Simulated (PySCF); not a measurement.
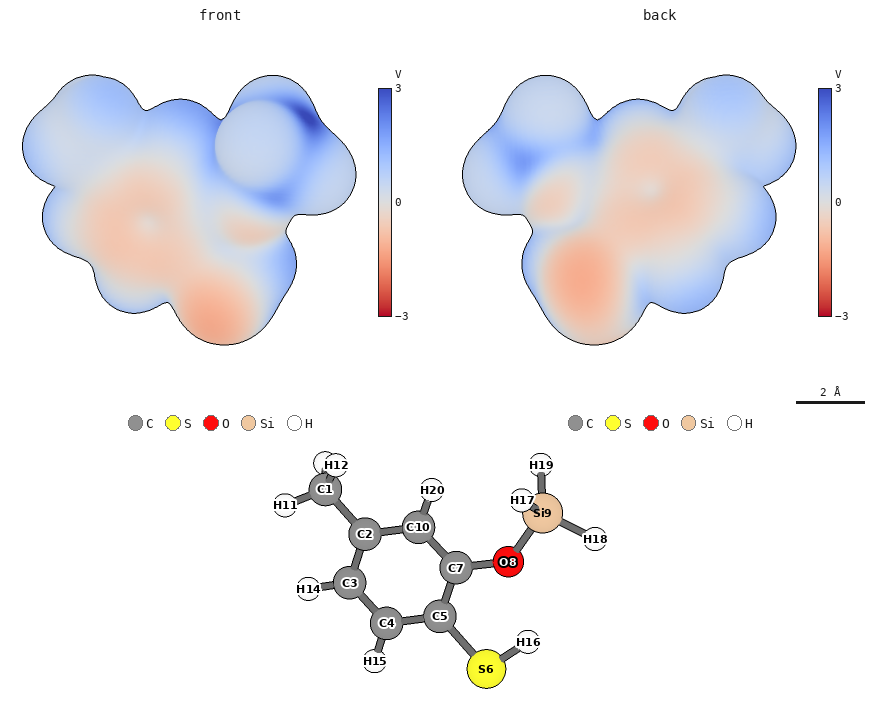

C7H10OSSi. The electrostatic potential painted on the density surface at 0.004 e/bohr³, seen from the front and from behind; red is negative and blue positive. The bare structure is drawn below in the same view.

Geometry: GFN2-xTB.

Theory: PySCF, PBE0/pcSseg-1, SCF density, gas phase, non-relativistic.

```yaml
atoms:
  - { symbol: C, position_ang: [2.5478, -1.4120, -0.2947] }
  - { symbol: C, position_ang: [1.4742, -0.3763, -0.4365] }
  - { symbol: C, position_ang: [1.6567, 0.7374, -1.2458] }
  - { symbol: C, position_ang: [0.6544, 1.6771, -1.3869] }
  - { symbol: C, position_ang: [-0.5526, 1.5231, -0.7225] }
  - { symbol: S, position_ang: [-1.8188, 2.7389, -0.9151] }
  - { symbol: C, position_ang: [-0.7544, 0.4054, 0.0955] }
  - { symbol: O, position_ang: [-1.9411, 0.2762, 0.7329] }
  - { symbol: Si, position_ang: [-2.5575, -0.8379, 1.7482] }
  - { symbol: C, position_ang: [0.2627, -0.5259, 0.2253] }
  - { symbol: H, position_ang: [3.5308, -0.9717, -0.4427] }
  - { symbol: H, position_ang: [2.5118, -1.8768, 0.6877] }
  - { symbol: H, position_ang: [2.4119, -2.1937, -1.0429] }
  - { symbol: H, position_ang: [2.5906, 0.8731, -1.7699] }
  - { symbol: H, position_ang: [0.7969, 2.5436, -2.0143] }
  - { symbol: H, position_ang: [-2.6775, 2.1217, -0.1082] }
  - { symbol: H, position_ang: [-1.7561, -0.9218, 2.9697] }
  - { symbol: H, position_ang: [-3.8660, -0.2365, 1.9501] }
  - { symbol: H, position_ang: [-2.6101, -2.1514, 1.1055] }
  - { symbol: H, position_ang: [0.0914, -1.3819, 0.8614] }
```

Where is the surface potential most negative and most positive?

Answer. The most negative region (about −1.2 V) lies over S6, the most positive (about +2.6 V) over Si9.

What dipole moment does the calculation give?

Answer. Its dipole moment is 2.50 D.

Run time: the PBE0/pcSseg-1 NMR shielding run behind this (20 atoms in its input) took 76 s on one thread of Arm Neoverse V1, with a peak memory of 1 GiB. The host was shared, so the time is rough.
